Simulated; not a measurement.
**Single-point calculation, with input and output: GaN**

GaN (10 atoms in the cell), computed with DFT, PBEsol, plane waves, PAW.

The run did not end well.

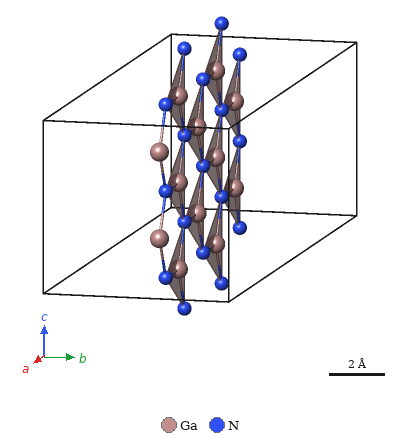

Fig. 1: The structure as given in the input (polyhedral view of the 2 repeat of the cell, with the vacuum cut short, seen slightly off an axis; polyhedra are completed across the faces of the cell).

**Input file**
```yaml
crystal:
  lattice:
    - [20.9, 0.0, 0.0]
    - [0.0, 9.3, 0.0]
    - [0.0, 0.0, 3.2160089718]
  atoms:
    - { symbol: Ga, position: [0.2577439333, 0.5, 0.5], spin: 1.0 }
    - { symbol: Ga, position: [0.3894657972, 0.5, 1.0] }
    - { symbol: Ga, position: [0.5205604096, 0.5, 0.5] }
    - { symbol: Ga, position: [0.6516703566, 0.5, 0.0] }
    - { symbol: Ga, position: [0.7847171199, 0.5, 0.5], spin: 1.0 }
    - { symbol: "N", position: [0.2199691243, 0.5, 1.0], spin: 1.0 }
    - { symbol: "N", position: [0.3476034417, 0.5, 0.5] }
    - { symbol: "N", position: [0.4781980046, 0.5, 0.0] }
    - { symbol: "N", position: [0.6092505831, 0.5, 0.5] }
    - { symbol: "N", position: [0.7408212295, 0.5, 0.0], spin: 1.0 }
kpoints:
  mp_grid: { grid: [1, 1, 17], shift: [0.0, 0.0, 0.5] }
hamiltonian:
  xc: pbesol
scf:
  occupations: { method: gaussian, width: 0.05 }
  algorithm: direct_min
output:
  forces: true
  eigenvalues: true
  stress: true
magnetization:
  spin_polarized: true
```

Hardware: 4 threads of Arm Neoverse V1, 24 GiB of memory available, shared host.

Command:
```bash
dft run input.yaml --threads 4 --pin off --max-ram 11264MiB --backend cpu --events-out ev --progress --plain --runs-dir out
```

**What the program printed**
```
Engine: dft, aarch64-unknown-linux-gnu
Pseudopotentials: kind: paw
Pseudopotential: Ga, paw, valence charge 13, recommended cutoff 420 eV (normal), Ga.paw
Pseudopotential: N, paw, valence charge 5, recommended cutoff 420 eV (normal), N.paw
Functional definition: PBEsol
  exchange = pbesol_x
  correlation = pbesol_c
Crystal: 10 atoms, lattice volume = 625.096 Å³
Basis set: ecut = 420 eV, 12277 PW (Γ), exchange–correlation on 288×128×48 points (8 copies of the dense FFT grid, shifted against one another)
Bands: 57, of which v1, the nominal top of the filled ones, is band 45 counted from 1 (44 counted from 0)
Symmetry: 4 space group operations
Space group: Pmm2 (ITA 25), of the structure as read, at distance tolerance 8.6e-5 Å
Magnetic group: BNS 25.57 (UNI 155), of the structure as read, at distance tolerance 8.6e-5 Å
k-points: 9 of 17
Non-local potential: Ga, projectors of the file, l = 0: 2, l = 1: 2, l = 2: 3, l = 3: 1
Non-local potential: N, projectors of the file, l = 0: 2, l = 1: 2, l = 2: 1
PAW form: soft (Blöchl's): semilocal exchange-correlation on the pseudo side does not see the compensation charge
PAW frozen core: Ga, regenerated for the run's functional, and the local potential with it (the file was generated under x = pbe(κ = 0.804, μ = 0.2195149727645171), c = pbe(β = 0.06672455060314922))
PAW frozen core: N, regenerated for the run's functional, and the local potential with it (the file was generated under x = pbe(κ = 0.804, μ = 0.2195149727645171), c = pbe(β = 0.06672455060314922))
PAW one-centre angular grid: Ga, 590 points (default); XC on 64 Gauss nodes
PAW one-centre angular grid: N, 110 points (default); XC on 64 Gauss nodes
Initial density: superposition of atomic densities (neutral atoms: chi_scale 0, normalization atom)
Starting moments: Σ|m| = 4 μB on 4 of 10 sites
Initial wavefunctions: pseudopotential atomic-orbital guess
Functional: x = pbesol(κ = 0.804, μ = 0.12345679012345678), c = pbesol(β = 0.046)
iter 1 solved again at ethr=7.40e-2 eV; its pass at ethr=1.00e-1 eV (dr2=6.66e1 eV) is discarded
SCF iter   1: F=—  HF=-20619.364809 eV  |F-HF|=—  |Δ(HF+E_count)|=         —  Δρ=5.48e-2 (↑4.17e-2 ↓5.48e-2)  dr2=6.66e1  dr2_m=4.92e0  M=0.000 μB ∫|m|=0.509 μB  β_m=0.30  ethr=7.40e-2  ⟨swp⟩=2.0  Hψ=4904  notcnv=0
preconditioner: auto → Resta (q_TF=auto, 1.975 Å⁻¹)  ε∞=1.9  [insulator: Δε(μ)=1.801 eV  Ē_g=15.278 eV  σ=0.050 eV  W_gap=1.00  n_scr=58 (ndim 8)  ℏωp=14.1 eV  f_vac=0.657  D(μ)=0.00/eV (n_scr^D=0)  ε∞_Penn≈1.9  vacuum switching on, ρ_ref=1.7e-2 e/Å³]
spin=Collinear: Resta preconditioning applied to the charge; magnetization (m = ρ↑ − ρ↓) channel mixes plain (no charge-response kernel on spin).
SCF iter   2: F=—  HF=-20617.009018 eV  |F-HF|=—  |Δ(HF+E_count)|=    2.36e0  Δρ=4.37e-2 (↑4.37e-2 ↓3.87e-2)  dr2=2.66e2  dr2_m=2.39e0  M=0.245 μB ∫|m|=0.514 μB  β_m=0.30  ethr=7.40e-2  ⟨swp⟩=6.9  Hψ=2612  notcnv=2  defer=14
SCF iter   3: F=—  HF=-20612.848683 eV  |F-HF|=—  |Δ(HF+E_count)|=    4.16e0  Δρ=2.63e-2 (↑2.00e-2 ↓2.63e-2)  dr2=4.63e1  dr2_m=1.17e0  M=0.453 μB ∫|m|=0.581 μB  β_m=0.30  ethr=7.40e-2  ⟨swp⟩=6.9  Hψ=2711  notcnv=3  defer=8
SCF iter   4: F=—  HF=-20608.481646 eV  |F-HF|=—  |Δ(HF+E_count)|=    4.37e0  Δρ=1.85e-2 (↑1.43e-2 ↓1.85e-2)  dr2=2.14e1  dr2_m=6.67e-1  M=0.000 μB ∫|m|=0.295 μB  β_m=0.30  ethr=5.14e-2  ⟨swp⟩=4.3  Hψ=2163  notcnv=0  defer=20
SCF iter   5: F=—  HF=-20605.587419 eV  |F-HF|=—  |Δ(HF+E_count)|=    2.89e0  Δρ=9.89e-3 (↑9.75e-3 ↓9.89e-3)  dr2=8.36e0  dr2_m=3.04e-1  M=0.204 μB ∫|m|=0.329 μB  β_m=0.30  ethr=2.38e-2  ⟨swp⟩=4.8  Hψ=2240  notcnv=0  defer=47
SCF iter   6: F=—  HF=-20608.617485 eV  |F-HF|=—  |Δ(HF+E_count)|=    3.03e0  Δρ=1.84e-2 (↑1.31e-2 ↓1.84e-2)  dr2=3.28e1  dr2_m=2.25e-1  M=0.651 μB ∫|m|=0.746 μB  β_m=0.30  ethr=9.29e-3  ⟨swp⟩=8.4  Hψ=2652  notcnv=1  defer=47
SCF iter   7: F=—  HF=-20605.628421 eV  |F-HF|=—  |Δ(HF+E_count)|=    2.99e0  Δρ=1.38e-2 (↑9.16e-3 ↓1.38e-2)  dr2=2.13e1  dr2_m=1.28e-1  M=0.712 μB ∫|m|=0.784 μB  β_m=0.30  ethr=9.29e-3  ⟨swp⟩=5.3  Hψ=2257  notcnv=0  defer=29
SCF iter   8: F=—  HF=-20607.152932 eV  |F-HF|=—  |Δ(HF+E_count)|=    1.52e0  Δρ=1.25e-2 (↑8.15e-3 ↓1.25e-2)  dr2=1.70e1  dr2_m=1.10e-1  M=0.000 μB ∫|m|=0.200 μB  β_m=0.30  ethr=9.29e-3  ⟨swp⟩=5.7  Hψ=2403  notcnv=0  defer=45
SCF iter   9: F=—  HF=-20606.233082 eV  |F-HF|=—  |Δ(HF+E_count)|=   9.20e-1  Δρ=1.09e-2 (↑7.76e-3 ↓1.09e-2)  dr2=1.46e1  dr2_m=5.50e-2  M=0.000 μB ∫|m|=0.168 μB  β_m=0.30  ethr=9.29e-3  ⟨swp⟩=4.1  Hψ=2126  notcnv=0  defer=21
Mixer restart at iter 9: flushing history
spin-set hold released at iteration 9 (site moments contracting): the magnetisation degrees of freedom join the quasi-Newton model from the next iteration; the mixer history was flushed
SCF iter  10: F=—  HF=-20619.034970 eV  |F-HF|=—  |Δ(HF+E_count)|=    1.28e1  Δρ=3.76e-2 (↑3.76e-2 ↓3.42e-2)  dr2=2.95e2  dr2_m=4.03e-2  M=0.002 μB ∫|m|=0.082 μB  ethr=9.29e-3  ⟨swp⟩=8.9  Hψ=2905  notcnv=0  defer=43
Mixer restart at iter 10: flushing history
SCF iter  11: F=—  HF=-20683.479248 eV  |F-HF|=—  |Δ(HF+E_count)|=    6.44e1  Δρ=7.75e-2 (↑7.68e-2 ↓7.75e-2)  dr2=1.26e3  dr2_m=9.03e-3  M=0.106 μB ∫|m|=0.254 μB  ethr=9.29e-3  ⟨swp⟩=12.9  Hψ=4546  notcnv=0
SCF iter  12: F=—  HF=-20606.768253 eV  |F-HF|=—  |Δ(HF+E_count)|=    7.67e1  Δρ=1.43e-2 (↑1.32e-2 ↓1.43e-2)  dr2=2.63e1  dr2_m=7.89e-3  M=0.190 μB ∫|m|=0.225 μB  ethr=9.29e-3  ⟨swp⟩=8.8  Hψ=3556  notcnv=0  defer=1
iter 13 solved again at ethr=6.74e-4 eV; its pass at ethr=9.29e-3 eV (dr2=6.06e-1 eV) is discarded
SCF iter  13: F=—  HF=-20605.364512 eV  |F-HF|=—  |Δ(HF+E_count)|=    1.40e0  Δρ=5.02e-3 (↑5.02e-3 ↓2.38e-3)  dr2=6.27e-1  dr2_m=5.03e-2  M=0.877 μB ∫|m|=0.892 μB  ethr=6.74e-4  ⟨swp⟩=6.1  Hψ=4636  notcnv=0  defer=22
SCF iter  14: F=—  HF=-20605.457516 eV  |F-HF|=—  |Δ(HF+E_count)|=   9.30e-2  Δρ=1.09e-3 (↑1.03e-3 ↓1.09e-3)  dr2=5.34e-3  dr2_m=5.60e-3  M=1.504 μB ∫|m|=1.581 μB  ethr=6.74e-4  ⟨swp⟩=5.0  Hψ=2271  notcnv=0  defer=24
SCF iter  15: F=—  HF=-20605.486450 eV  |F-HF|=—  |Δ(HF+E_count)|=   2.89e-2  Δρ=2.01e-4 (↑2.01e-4 ↓1.54e-4)  dr2=1.88e-4  dr2_m=1.30e-4  M=1.755 μB ∫|m|=1.873 μB  ethr=5.93e-6  ⟨swp⟩=6.1  Hψ=3312  notcnv=0  defer=20
SCF iter  16: F=—  HF=-20605.486596 eV  |F-HF|=—  |Δ(HF+E_count)|=   1.46e-4  Δρ=2.70e-5 (↑2.35e-5 ↓2.70e-5)  dr2=1.19e-5  dr2_m=1.14e-6  M=1.766 μB ∫|m|=1.889 μB  ethr=2.09e-7  ⟨swp⟩=4.3  Hψ=2397  notcnv=0  defer=10
```

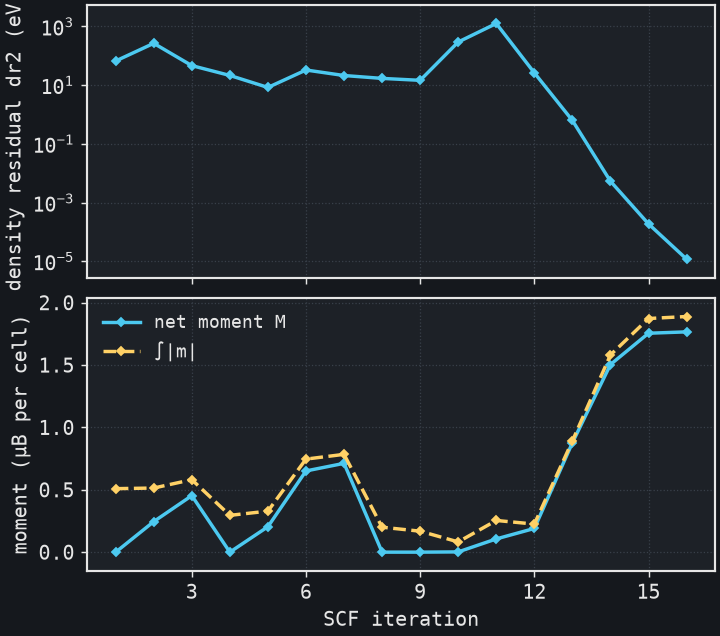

Fig. 2: Convergence of the self-consistent field: density residual dr2 and magnetic moment against the SCF iteration. The run ended after 16 iterations. The net moment doesn't settle. Over the last steps it still swings between 0.1 and 1.8 μB per cell.

```
Error: SIGTERM received: cancelled by the caller after 16 completed SCF iterations
```

**What the run reported**

```json
{"quantity": "outcome", "value": "stopped at the time limit"}
{"quantity": "wall time", "value": "3.5 min (CPU time 14 min)"}
{"quantity": "peak memory", "value": "1.8 GiB"}
```

Settings chosen away from the usual ones: kpoints.mp_grid.shift set to [0.0, 0.0, 0.5]; scf.algorithm set to direct_min; basis.ecutwfc removed. The run was cut off by its time limit, so the output is incomplete.
